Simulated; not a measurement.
# CoSi2/Si/NiSi2: the effect of an inserted layer, part 3 of 8

Aim: how does a layer inserted at one face change the conductance of CoSi2/Si/NiSi2? The lower electrode is CoSi2 fluorite(111), the upper one NiSi2 fluorite(111); the barrier is Si diamond(111) (whole bilayers). In the first transport cell, after relaxation, the nearest pair of electrode and barrier is Si–Si at 2.38 Å, along the normal, at the lower face and Si–Si at 2.36 Å, along the normal, at the upper one. Added layers are forced onto the same net, whatever their own spacing. All share a net of side 3.79 Å, which strains the lower electrode by +0.0 %, the upper one by -1.3 % and the barrier by -2.0 %, against typed lattice constants near PBE's. The first steps treat the bulk electrodes alone.

PBE DFT, plane waves, PAW files (the session's first sound run).

So far. Step 2 (Layer spacing of the electrode, electrode CoSi2 …): Little changed from the start: no atom moved by 0.005 Å and no cell edge by 0.1 %.

### 4. Relaxation, 14 atoms

System of this step: CoSi2/Si/NiSi2. The cell holds 14 atoms: 12 Si, 1 Co and 1 Ni. Cell: a = 3.790 Å, b = 3.790 Å, c = 34.004 Å, α = 90.0°, β = 90.0°, γ = 120.0°. Vacuum lies along c.

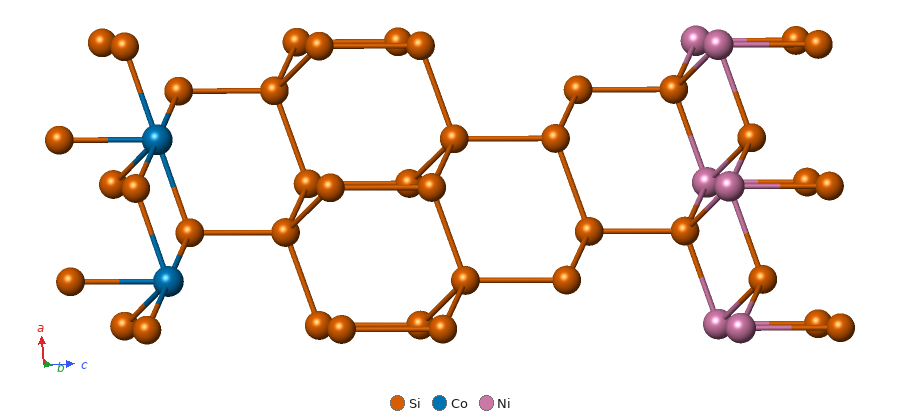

The cell of this step (silicon orange, cobalt blue, nickel pink). Bonds to atoms that aren't drawn are left out. 2×1×1 cells are drawn. Some periodic images of atoms are drawn too.

Tunnelling depends exponentially on distance, so the interfaces are relaxed first. A short slab in vacuum serves: only the barrier and the layers next to it are taken over, and later cells can add or drop layers in the barrier's middle. The dipole correction removes the field that unlike faces would set up across the vacuum.

input.yaml reads:

```yaml
crystal:
  lattice:
    - [3.79, 0.0, 0.0]
    - [-1.895, 3.2822362803, 0.0]
    - [0.0, 0.0, 34.0038882583]
  atoms:
    - { symbol: Si, position: [0.33333333, 0.66666667, 0.2352672124] }
    - { symbol: Si, position: [0.0, 0.0, 0.2807715706] }
    - { symbol: Co, position: [0.33333333, 0.66666667, 0.3035237497] }
    - { symbol: Si, position: [0.66666667, 0.33333333, 0.3262759288] }
    - { symbol: Si, position: [0.66666667, 0.33333333, 0.3930330003] }
    - { symbol: Si, position: [0.0, 0.0, 0.4165789452] }
    - { symbol: Si, position: [0.0, 0.0, 0.4872167801] }
    - { symbol: Si, position: [0.33333333, 0.66666667, 0.510762725] }
    - { symbol: Si, position: [0.33333333, 0.66666667, 0.5814005599] }
    - { symbol: Si, position: [0.66666667, 0.33333333, 0.6049465048] }
    - { symbol: Si, position: [0.66666667, 0.33333333, 0.6717035763] }
    - { symbol: Ni, position: [0.0, 0.0, 0.6949608792] }
    - { symbol: Si, position: [0.33333333, 0.66666667, 0.718218182] }
    - { symbol: Si, position: [0.0, 0.0, 0.7647327876] }
kpoints:
  mp_grid: { grid: [8, 8, 1] }
scf:
  occupations: { method: fermi_dirac, width: 0.1 }
  max_iter: 150
hamiltonian:
  xc: pbe
efield:
  axis: 3
  dipole_correction: true
relax:
  f_tol: 0.04
  max_steps: 60
output:
  forces: true
```

The run is started by

```
$ dft run input.yaml --threads 8 --pin off --max-ram 24576MiB --backend cpu --events-out ev --progress --plain --runs-dir out
```

Numbers of over 12 decimals in the logs are rounded to 6 here.

Output:

```text
[...]
Crystal: 14 atoms, lattice volume = 422.997 Å³
Basis set: ecut = 420 eV, 8261 PW (Γ), exchange–correlation on 54×54×480 points (8 copies of the dense FFT grid, shifted against one another)
Bands: 56, of which v1, the nominal top of the filled ones, is band 42 counted from 1 (41 counted from 0)
Symmetry: 6 space group operations
[...]
k-points: 10 of 64 (time reversal used)
[...]
SCF iter   1: F=—  HF=-18593.850820 eV  |F-HF|=—  |Δ(HF+E_count)|=         —  Δρ=4.48e-3  dr2=1.18e0  ethr=1.77e-3  p=0.006 e·Å  D=2.56e-3 V/Å  ΔV_dip=-0.09 eV  dr2_dipole=7.44e-1  V_vac-E_F(+/−)=4.81/4.89 eV  ⟨swp⟩=10.8  Hψ=3284  notcnv=0  defer=4
efield: sawtooth ramp at fractional position 0.9500 (placed from the atoms, in the widest stretch of the axis that holds none; the zero of the levels goes with the place), width 0.1000; the density the first Hamiltonian is built on has a dipole p = 0.006 e·Å; the dipole correction subtracts the counter field D = 2.56e-3 V/Å, which shifts the + side's vacuum level by -0.09 eV against the − side's; the planar-averaged density in the ramp window peaks in size at 2.1e-5 e/Å³
[...]
SCF iter   2: F=—  HF=-18593.838065 eV  |F-HF|=—  |Δ(HF+E_count)|=   1.28e-2  Δρ=8.44e-3  dr2=2.36e-1  ethr=1.42e-3  p=-0.014 e·Å  D=-6.19e-3 V/Å  ΔV_dip=0.21 eV  dr2_dipole=5.72e-3  V_vac-E_F(+/−)=5.31/5.10 eV  ⟨swp⟩=2.1  Hψ=763  notcnv=0  defer=20
[...]
SCF iter   7: F=-18593.820390 eV  HF=-18593.820403 eV  |F-HF|=1.31e-5  |Δ(HF+E_count)|=   3.52e-5  Δρ=4.22e-5  dr2=1.80e-5  ethr=4.82e-8  p=-0.006 e·Å  D=-2.48e-3 V/Å  ΔV_dip=0.08 eV  dr2_dipole=1.21e-6  V_vac-E_F(+/−)=5.30/5.22 eV  ⟨swp⟩=4.2  Hψ=2356  notcnv=0
SCF 1 converged in 7 iterations: F = -18593.820390 eV  dr2 = 1.80e-5
[...]
relax step   1: F+E_penalty+E_count = -18593.82038968 eV  Δ(F+E_penalty+E_count) = +0.000e0 eV  max|allowed force component| = 1.054e0 eV/Å  Δτ_max = 0.0000 Å  (7 SCF iters, dr2 threshold 4.00e-5 eV, accepted)
[...]
SCF iter   1: F=—  HF=-18593.985186 eV  |F-HF|=—  |Δ(HF+E_count)|=         —  Δρ=5.67e-3  dr2=5.17e-1  ethr=6.25e-4  p=-0.006 e·Å  D=-2.48e-3 V/Å  ΔV_dip=0.08 eV  dr2_dipole=1.20e-1  V_vac-E_F(+/−)=5.28/5.20 eV  ⟨swp⟩=1.1  Hψ=2193  notcnv=0  defer=17
efield: sawtooth ramp at fractional position 0.9500 (handed on by an earlier solve), width 0.1000; the density the first Hamiltonian is built on has a dipole p = -0.006 e·Å; the dipole correction subtracts the counter field D = -2.48e-3 V/Å, which shifts the + side's vacuum level by +0.08 eV against the − side's; the planar-averaged density in the ramp window peaks in size at 8.9e-6 e/Å³
[...]
SCF iter   2: F=—  HF=-18593.962664 eV  |F-HF|=—  |Δ(HF+E_count)|=   2.25e-2  Δρ=3.67e-3  dr2=8.53e-2  ethr=6.23e-4  p=-0.009 e·Å  D=-3.73e-3 V/Å  ΔV_dip=0.13 eV  dr2_dipole=1.06e-2  V_vac-E_F(+/−)=5.28/5.15 eV  ⟨swp⟩=2.4  Hψ=898  notcnv=0  defer=17
[...]
SCF iter   8: F=-18593.947493 eV  HF=-18593.947500 eV  |F-HF|=6.23e-6  |Δ(HF+E_count)|=   1.12e-6  Δρ=3.89e-5  dr2=9.54e-6  ethr=8.36e-8  p=-0.009 e·Å  D=-3.93e-3 V/Å  ΔV_dip=0.13 eV  dr2_dipole=1.39e-6  V_vac-E_F(+/−)=5.36/5.23 eV  ⟨swp⟩=4.8  Hψ=1851  notcnv=0
SCF 2 converged in 8 iterations: F = -18593.947493 eV  dr2 = 9.54e-6
relax step   2: F+E_penalty+E_count = -18593.94749342 eV  Δ(F+E_penalty+E_count) = -1.271e-1 eV  max|allowed force component| = 4.246e-1 eV/Å  Δτ_max = 0.0978 Å  (8 SCF iters, dr2 threshold 6.94e-5 eV, accepted)
SCF iter   1: F=—  HF=-18593.996705 eV  |F-HF|=—  |Δ(HF+E_count)|=         —  Δρ=3.26e-3  dr2=2.73e-1  ethr=1.92e-3  p=-0.009 e·Å  D=-3.93e-3 V/Å  ΔV_dip=0.13 eV  dr2_dipole=1.19e-1  V_vac-E_F(+/−)=5.34/5.21 eV  ⟨swp⟩=3.6  Hψ=1406  notcnv=0  defer=17
[...]
SCF iter   8: F=-18593.979796 eV  HF=-18593.979802 eV  |F-HF|=6.57e-6  |Δ(HF+E_count)|=   4.97e-6  Δρ=1.92e-5  dr2=5.65e-6  ethr=1.36e-8  p=-0.014 e·Å  D=-5.92e-3 V/Å  ΔV_dip=0.20 eV  dr2_dipole=2.80e-6  V_vac-E_F(+/−)=5.42/5.22 eV  ⟨swp⟩=5.0  Hψ=2035  notcnv=0
SCF 3 converged in 8 iterations: F = -18593.979796 eV  dr2 = 5.65e-6
relax step   3: F+E_penalty+E_count = -18593.97979593 eV  Δ(F+E_penalty+E_count) = -3.230e-2 eV  max|allowed force component| = 7.298e-2 eV/Å  Δτ_max = 0.0607 Å  (8 SCF iters, dr2 threshold 1.13e-5 eV, accepted)
SCF iter   1: F=—  HF=-18593.980685 eV  |F-HF|=—  |Δ(HF+E_count)|=         —  Δρ=2.76e-4  dr2=2.04e-3  ethr=3.05e-5  p=-0.014 e·Å  D=-5.92e-3 V/Å  ΔV_dip=0.20 eV  dr2_dipole=1.95e-3  V_vac-E_F(+/−)=5.42/5.22 eV  ⟨swp⟩=2.6  Hψ=1024  notcnv=0  defer=23
[...]
SCF iter   7: F=-18593.980560 eV  HF=-18593.980560 eV  |F-HF|=9.37e-9  |Δ(HF+E_count)|=   7.96e-8  Δρ=3.08e-6  dr2=6.43e-8  ethr=1.20e-10  p=-0.014 e·Å  D=-6.15e-3 V/Å  ΔV_dip=0.21 eV  dr2_dipole=2.14e-9  V_vac-E_F(+/−)=5.43/5.22 eV  ⟨swp⟩=4.0  Hψ=2375  notcnv=0
SCF 4 converged in 7 iterations: F = -18593.980560 eV  dr2 = 6.43e-8
relax step   4: F+E_penalty+E_count = -18593.98055964 eV  Δ(F+E_penalty+E_count) = -7.637e-4 eV  max|allowed force component| = 3.944e-2 eV/Å  Δτ_max = 0.0064 Å  (7 SCF iters, accepted)
SCF converged after 7 iterations
Free energy (F): -18593.980560 eV
[...]
Internal energy: -18593.768546 eV  (E = F + TS)
E sigma→0 (E₀):  -18593.874553 eV
Entropy (-TS):   -0.212014 eV (-15.144 meV/atom)
Fermi energy:    2.380009 eV
Dipole field:    D = -0.006196 V/Å  (p = -0.014483 e·Å, saw-weighted, corrected)
Work function:   Φ+ = 5.4274 eV   Φ− = 5.2167 eV
Levels:          The Fermi level and band energies are counted from a zero that moves with the ramp; work functions are not
[...]
--- Forces (eV/Å), atoms counted from 1 ---
  atom   1  Si     0.00000000    -0.00000000    -0.01289729
  atom   2  Si    -0.00000000     0.00000000     0.03944158
  atom   3  Co     0.00000000     0.00000000    -0.01991329
  atom   4  Si     0.00000000     0.00000000     0.00137076
  atom   5  Si    -0.00000000     0.00000000    -0.00402470
  atom   6  Si     0.00000000    -0.00000000    -0.00845556
  atom   7  Si    -0.00000000     0.00000000    -0.00140197
  atom   8  Si     0.00000000    -0.00000000     0.00308301
  atom   9  Si    -0.00000000     0.00000000     0.00822240
  atom  10  Si     0.00000000    -0.00000000     0.00215786
  atom  11  Si     0.00000000    -0.00000000    -0.00660631
  atom  12  Ni    -0.00000000     0.00000000    -0.01086913
  atom  13  Si    -0.00000000     0.00000000     0.00944416
  atom  14  Si    -0.00000000     0.00000000     0.00045896
  max |Σ_I F_I| component: 1.05e-5 eV/Å
--- Relaxed structure (4 steps of the walk, 4 accepted, 0 SCFs on fresh bases) ---
  F+E_penalty+E_count = -18593.98055964 eV   max|allowed force component| = 3.944e-2 eV/Å
  atoms:
    - { symbol: Si, position: [0.333333, 0.666667, 0.234966] }
    - { symbol: Si, position: [5.81545393826654e-17, -8.194503279703237e-17, 0.279102] }
    - { symbol: Co, position: [0.333333, 0.666667, 0.300452] }
    - { symbol: Si, position: [0.666667, 0.333333, 0.322456] }
    - { symbol: Si, position: [0.666667, 0.333333, 0.392362] }
    - { symbol: Si, position: [5.81545393826654e-17, -8.194503279703239e-17, 0.416253] }
    - { symbol: Si, position: [5.815453938266538e-17, -8.194503279703239e-17, 0.486011] }
    - { symbol: Si, position: [0.333333, 0.666667, 0.510083] }
    - { symbol: Si, position: [0.333333, 0.666667, 0.579809] }
    - { symbol: Si, position: [0.666667, 0.333333, 0.603956] }
    - { symbol: Si, position: [0.666667, 0.333333, 0.673292] }
    - { symbol: Ni, position: [5.815453938266545e-17, -8.194503279703227e-17, 0.699722] }
    - { symbol: Si, position: [0.333333, 0.666667, 0.722907] }
    - { symbol: Si, position: [5.815453938266538e-17, -8.194503279703227e-17, 0.768023] }
```

It took 8.9 s on 8 threads of Arm Neoverse V2, shared host; peak memory 1.3 GiB; 66 s of CPU time.

This run has no spin polarisation, although Co and Ni can carry a moment.

Relaxation path:

```csv
step,energy less that of the first step (eV),largest force component (eV/Å)
1,0.0000,1.0537
2,-0.1271,0.4246
3,-0.1594,0.0730
4,-0.1602,0.0394
```

Forces are held to the 6 operations that the run works with; a distortion that breaks them can't arise in this run.

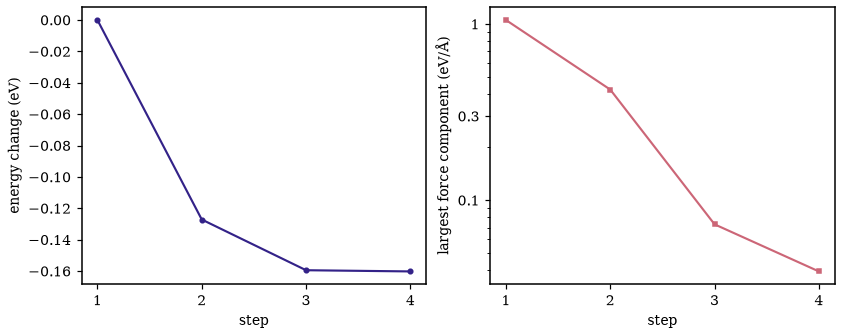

Energy and largest force along the relaxation.

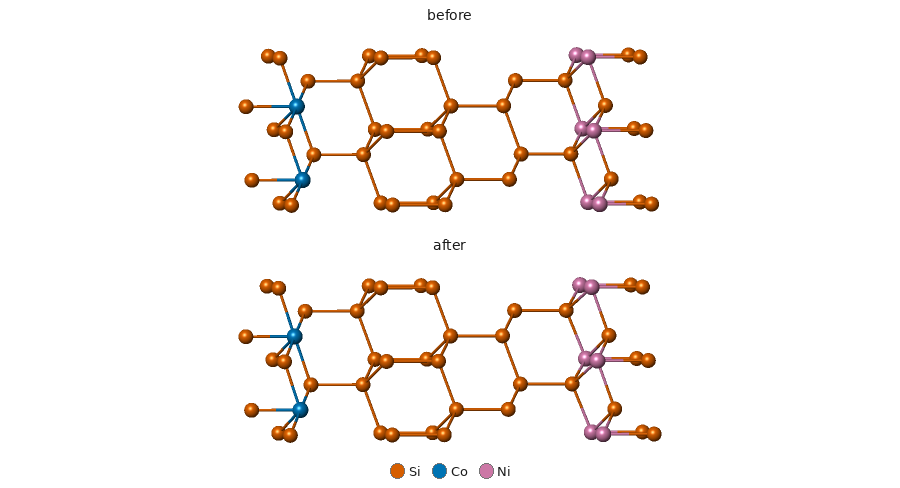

The structure before and after the relaxation, drawn at the same scale. Bonds to atoms that aren't drawn are left out.

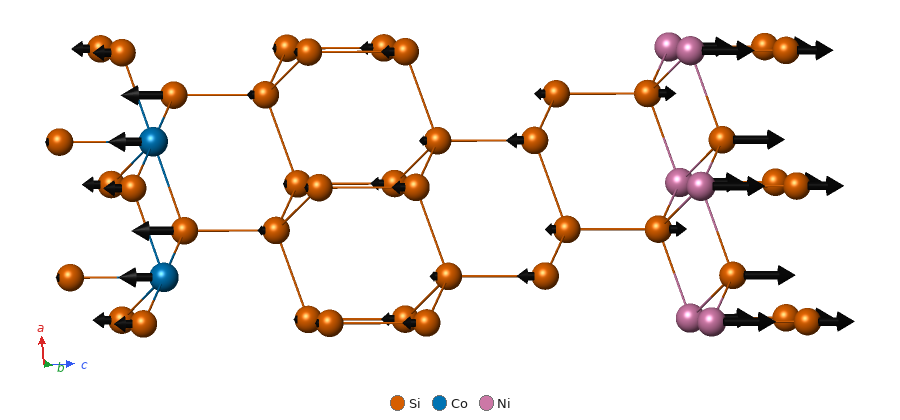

Displacements in the relaxation, exaggerated; the longest in the cell stands for 0.16 Å. Bonds to atoms that aren't drawn are left out. 2×1×1 cells are drawn. Some periodic images of atoms are drawn too.

The atoms that moved most (Å):

```csv
atom,dx,dy,dz,length
Ni12,0.000,0.000,0.162,0.162
Si13,0.000,0.000,0.159,0.159
Si4,0.000,0.000,-0.130,0.130
Si14,0.000,0.000,0.112,0.112
Co3,0.000,0.000,-0.104,0.104
Si2,0.000,0.000,-0.057,0.057
Si9,0.000,0.000,-0.054,0.054
Si11,0.000,0.000,0.054,0.054
```

This step gave:

| Item | Value |
| --- | --- |
| free energy | -18593.9806 eV |
| Fermi energy | 2.380 eV |
| work function, upper face | 5.427 eV |
| work function, lower face | 5.217 eV |
| dipole moment | -0.01448 e·Å |
| dipole field | -0.006196 V/Å |

The largest force component on a free atom ends at 0.039 eV/Å. The work functions of the outer faces are 5.22 and 5.43 eV.

(Continued in part 4 of 8.)

[Logs are printed without paths, hosts, clocks, repeated set-up lines and the standing remarks that a program may print on its own settings, such as how far it seeks lower states.]

[Hosts, paths, dates, database ids (printed as entryN), source tags and the programs' standing remarks are cut or masked in the printed files.]
